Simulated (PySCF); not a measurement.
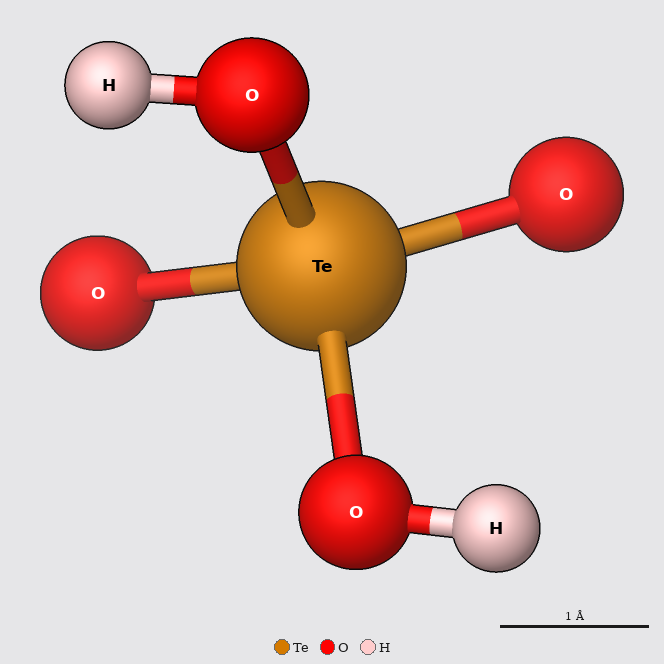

Ball-and-stick drawing of a structure. Every bond is drawn as one stick, whatever its order.

The geometry was computed by an optimisation with PBE0/def2-SVP with core potentials.

What is the molecular formula?

H₂O₄Te, 7 atoms: 2 hydrogen, 4 oxygen and 1 tellurium.

Which point group does it belong to?

C2.

The parts below concern this one geometry. Atoms keep their numbers from picture to picture.

### Shape

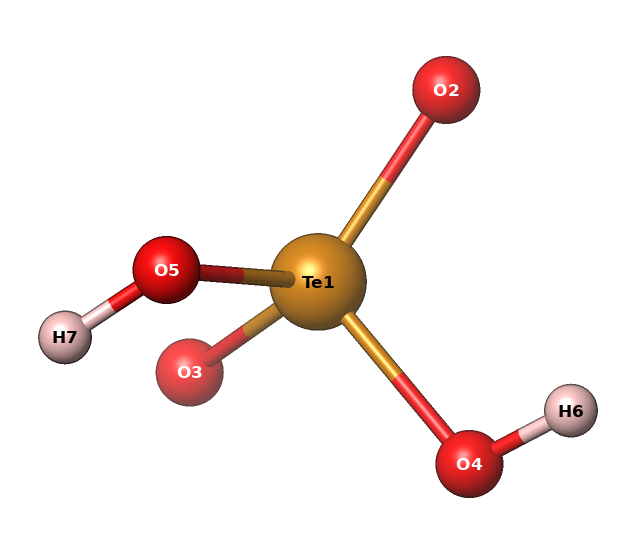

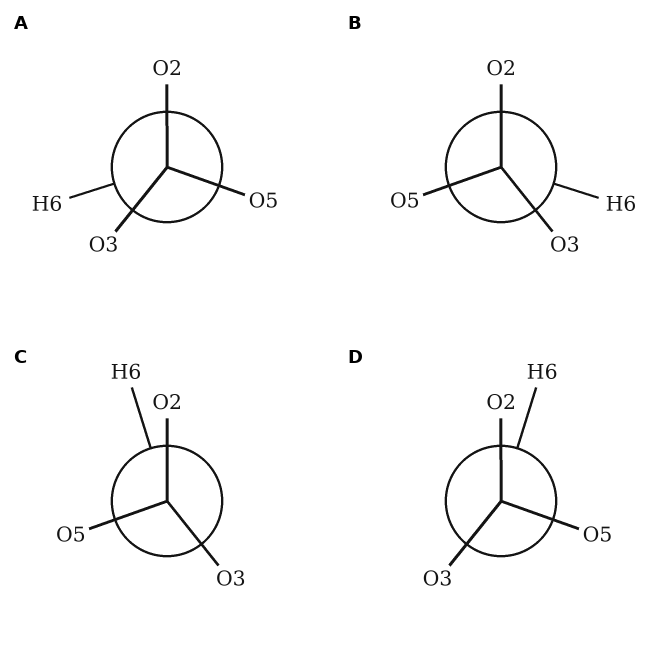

Depth is shown by fading: the farther an atom, the more it takes the colour of the background. Bonds that would overlap in a projection are set slightly apart.

Which Newman projection shows the view along Te1–O4, with Te1 in front?

D. The torsion angle O5–Te1–O4–H6 is −97°, about perpendicular.

### Charges

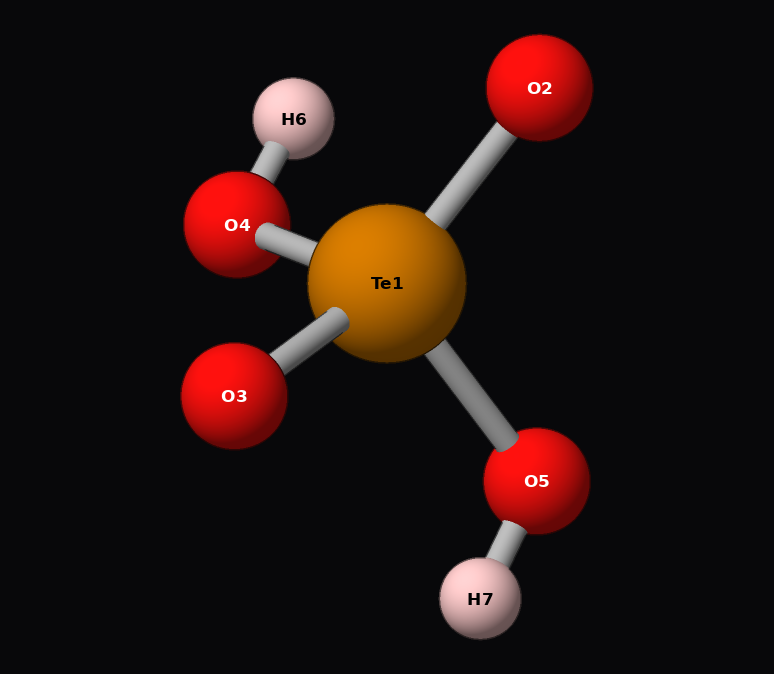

The questions are on Mulliken charges. Method: RKS-based PBE0, Te def2-SVP with ECP28, O def2-SVP, H def2-SVP; scalar-relativistic core potentials; density fitting (PySCF 2.14.0).

List the Mulliken charges.

```tsv
atom	value (e)
Te1	1.47
O2	−0.52
O3	−0.52
O4	−0.43
O5	−0.43
H6	0.22
H7	0.22
```

### Dipole moment

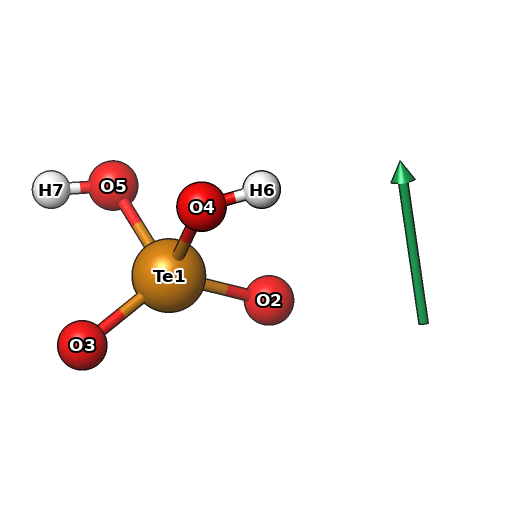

The arrow beside the molecule shows the direction of the dipole moment, from the negative to the positive end (its length means nothing). Method: RKS-based PBE0, Te def2-SVP with ECP28, O def2-SVP, H def2-SVP; scalar-relativistic core potentials; density fitting (PySCF 2.14.0).

How large is the dipole moment?

2.00 D; it points from the side of O2, O3 to the side of O4, O5, H6, H7 (the outermost atoms at the two ends).

### Vibrations

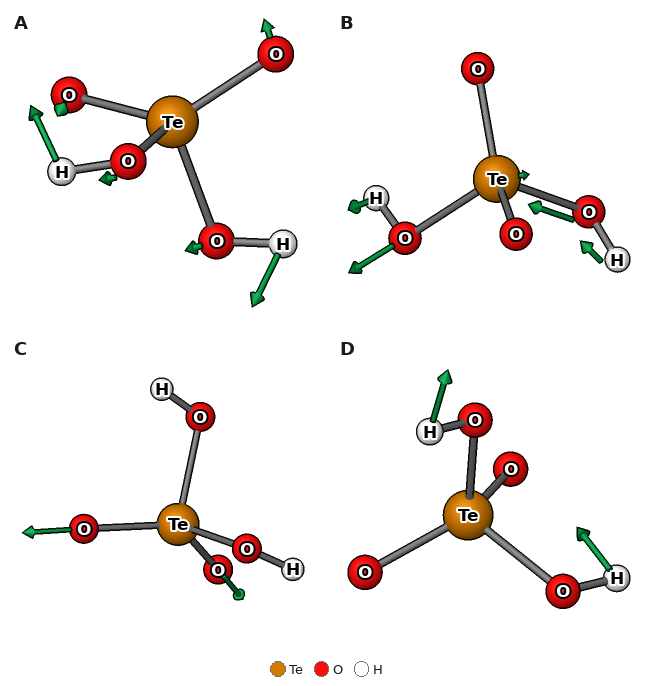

4 normal modes of one molecule or complex, as arrows. Harmonic vibrations computed with RKS-based PBE0, Te def2-SVP with ECP28, O def2-SVP, H def2-SVP; scalar-relativistic core potentials; density fitting (PySCF 2.14.0) at a stationary point of the same level.

Match the panels to the wavenumbers 229 cm⁻¹, 654 cm⁻¹, 846 cm⁻¹, 996 cm⁻¹.

A: 229 cm⁻¹
B: 654 cm⁻¹, out-of-phase stretching of 2 O–Te bonds
C: 846 cm⁻¹, in-phase stretching of 2 O–Te bonds
D: 996 cm⁻¹, H–O–Te bending

Mulliken values depend strongly on the basis set and can even reverse the polarity of a bond.

Time and hardware: the PySCF run behind this (7 atoms in its input) needed 2.8 min (wall time) on 2 threads of Arm Neoverse N1. The host was shared with other jobs, which can slow a run.
